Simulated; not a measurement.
# CS (SMILES [C-]#[S+]): wB97M-V/STO-3G

Aim: the electronic atomisation energy of CS at wB97M-V/STO-3G, from 3 runs. 

The calculation is run with an electronic-structure code.

## 1. Starting point

The species is CS (2 atoms), typed as a singlet with charge 0. As SMILES, `[C-]#[S+]`. Geometry: the measured bond length.

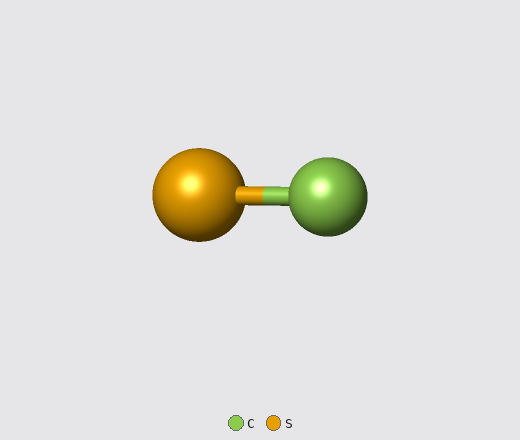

Viewed from a chosen angle; carbon green, sulfur amber.

## 2. A single-point energy at wB97M-V/STO-3G

File input.yaml:

```yaml
basis:
  gaussian:
    orbitals: STO-3G
crystal:
  periodic: [false, false, false]
  atoms:
    - {symbol: C, position_ang: [0.000000, 0.000000, 0.000000]}
    - {symbol: S, position_ang: [0.000000, 0.000000, 1.534941]}
accuracy: high
hamiltonian:
  xc: {name: wB97M-V}
```

Run with:

```console
dft run input.yaml --threads 1 --pin off --max-ram 2610MiB --events-out events.jsonl --progress --plain --runs-dir runs
```

Output:

```text
Warning: RAYON_NUM_THREADS=1 ignored (pool sized by the plan → 1); use --threads N
Functional definition: wB97M-V
  name "wB97M-V"
  parameter omega = 0.3/bohr
  parameter cx = 0.15
  parameter cx01 = 1.007
  parameter cx10 = 0.259
  parameter css00 = 0.443
  parameter css04 = -1.437
  parameter css10 = -4.535
  parameter css20 = -3.390
  parameter css43 = 4.278
  parameter cos00 = 1.000
  parameter cos10 = 1.358
  parameter cos20 = 2.924
  parameter cos21 = -8.812
  parameter cos60 = -1.390
  parameter cos61 = 9.142
  parameter b = 6.0
  parameter c = 0.01
  gx(w, u) = 1 - cx + cx01*u + cx10*w
  gss(w, u) = css00 + css04*u^4 + css10*w + css20*w^2 + css43*w^4*u^3
  gos(w, u) = cos00 + cos10*w + (cos20 + cos21*u)*w^2 + (cos60 + cos61*u)*w^6
  exchange = spin_sum(e_x_unif_sr(omega)*gx(b97_w, b97_u_x)) + cx*exact_x_sr(omega) + exact_x_lr(omega)
  correlation = spin_sum(e_c_pw_mod_same_spin*gss(b97_w, b97_u_same))
      + integral(e_c_pw_mod_opposite_spin*gos(b97_w_opposite, b97_u_opposite)) + vv10(b, c)
224 factors; integrals over basis functions are off by at most 6.4e-9 eV
95 factors; integrals over basis functions are off by at most 8.9e-10 eV
mean field evaluation 1: about -11737.7067 eV, gradient 5.6e0 eV
mean field evaluation 2: about -11737.7038 eV, gradient 5.8e0 eV
mean field evaluation 4: about -11737.8024 eV, gradient 5.0e-2 eV
mean field evaluation 8: about -11737.7788 eV, gradient 4.6e-4 eV
mean field evaluation 16: about -11737.7788 eV, gradient 5.5e-9 eV
mean field -11737.77884817 eV, -431.3554165180 hartree, gradient 5.5e-9 eV, S^2 0.000000; 0 other end points of the search recorded, 0 dependent functions left out
reference -11737.77884954 eV, -431.3554165682 hartree; 11, 11 occupied and 3, 3 virtual orbitals, 224 factors
Total energy: -11737.77884954 eV, -431.3554165682 hartree
```

It took 2.4 s on 1 thread of Intel Xeon 6975P-C (Granite Rapids), shared host; peak memory 0.19 GiB.

## 3. The C atom at the same level

File input.yaml:

```yaml
crystal:
  periodic: [false, false, false]
  atoms:
    - symbol: C
      position_ang: [0.000000, 0.000000, 0.000000]
basis:
  gaussian:
    orbitals: STO-3G
magnetization:
  spin_polarized: true
  initial_magnetization: 2
hamiltonian:
  xc: {name: wB97M-V}
accuracy: high
```

Run the same way, it converges to -37.34862 Eh (log not shown).

## 4. The S atom at the same level

File run.yaml:

```yaml
crystal:
  periodic: [false, false, false]
  atoms:
    - symbol: S
      position_ang: [0.000000, 0.000000, 0.000000]
basis:
  gaussian: {orbitals: STO-3G}
accuracy: high
hamiltonian: {xc: {name: wB97M-V}}
magnetization: {spin_polarized: true, initial_magnetization: 2}
```

Run the same way, it converges to -393.70975 Eh (log not shown).

## 5. Results

At wB97M-V/STO-3G:

| quantity | value |
| --- | --- |
| molecule: total energy | -431.35542 Eh |
| C atom: total energy | -37.34862 Eh |
| C atom: ⟨S²⟩ | 2.000 |
| S atom: total energy | -393.70975 Eh |
| S atom: ⟨S²⟩ | 2.000 |
| electronic atomisation energy | 8.083 eV |

What this shows: Taking the molecule apart into free atoms costs 8.08 eV (186 kcal/mol), before zero-point energy and without spin-orbit coupling.
